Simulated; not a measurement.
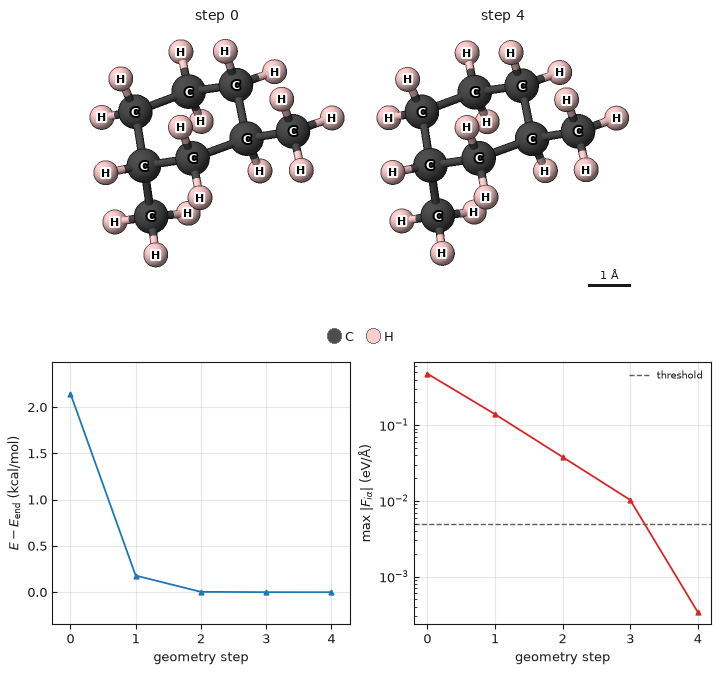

First and last geometry of a relaxation of C$_{8}$H$_{16}$, with the history of the run. Style: ball-and-stick. Shown at a tilt.

The start comes from PBE-D4/def2-SVP.

These are results of RKS PBE0-D4/def2-TZVP, not measurements.

Input
```yaml
crystal:
  periodic: [false, false, false]
  atoms:
    - {symbol: C, position_ang: [0.305432, -2.328064, -0.156019]}
    - {symbol: C, position_ang: [0.362482, -1.185488, 0.868271]}
    - {symbol: C, position_ang: [-1.039904, -0.733361, 1.327970]}
    - {symbol: C, position_ang: [-1.790981, 0.055486, 0.246590]}
    - {symbol: C, position_ang: [-0.966340, 1.251455, -0.244724]}
    - {symbol: C, position_ang: [0.428906, 0.833286, -0.741258]}
    - {symbol: C, position_ang: [1.254880, 2.036789, -1.200270]}
    - {symbol: C, position_ang: [1.159066, 0.031078, 0.351803]}
    - {symbol: H, position_ang: [-0.229255, -3.207837, 0.257810]}
    - {symbol: H, position_ang: [-0.217148, -2.036080, -1.089671]}
    - {symbol: H, position_ang: [1.325597, -2.657999, -0.441556]}
    - {symbol: H, position_ang: [0.897346, -1.577790, 1.761622]}
    - {symbol: H, position_ang: [-0.926747, -0.085350, 2.225848]}
    - {symbol: H, position_ang: [-1.635873, -1.613249, 1.652865]}
    - {symbol: H, position_ang: [-2.024307, -0.609394, -0.614498]}
    - {symbol: H, position_ang: [-2.771735, 0.398682, 0.638377]}
    - {symbol: H, position_ang: [-1.507953, 1.796146, -1.047966]}
    - {symbol: H, position_ang: [-0.839766, 1.978869, 0.591121]}
    - {symbol: H, position_ang: [0.283876, 0.164613, -1.621605]}
    - {symbol: H, position_ang: [2.247642, 1.726063, -1.586497]}
    - {symbol: H, position_ang: [1.430171, 2.740588, -0.358329]}
    - {symbol: H, position_ang: [0.739521, 2.601213, -2.004749]}
    - {symbol: H, position_ang: [2.154116, -0.296996, -0.021223]}
    - {symbol: H, position_ang: [1.360962, 0.717321, 1.206088]}
basis:
  gaussian: {orbitals: def2-TZVP}
hamiltonian: {xc: pbe0, dispersion: d4}
relax: {f_tol: 0.005, max_steps: 150}
```

Command:
```bash
dft run in.yaml --threads 4 --pin off --events-out ev --progress --plain --max-ram 46080MiB --backend cuda --devices 0, --max-vram 37GiB
```

Q: Read the history and describe the run.

A: It converged. H21 moves most after the best rigid fit: 0.041 Å. Largest moves by element: H 0.041 Å, C 0.027 Å. Among the contacts that change: C1–H10 1.109 → 1.092 Å, C5–H18 1.115 → 1.099 Å, C2–H12 1.113 → 1.097 Å, C2–C3 1.544 → 1.529 Å. After 4 geometry steps the energy has fallen by 2.15 kcal/mol. The largest force component goes from 0.48 to 0.00034 eV/Å. The run took about 30 s of wall time on a shared GPU.

```tsv
step	E − E(0), kcal/mol	largest force component, eV/Å
0	0.00	0.4784
1	-1.97	0.1396
2	-2.14	0.0380
3	-2.15	0.0103
4	-2.15	0.0003
```

Hardware used: one NVIDIA H100 GPU, with 4 threads of AMD EPYC 7R13. The host and GPU were shared, and the program was a development build.
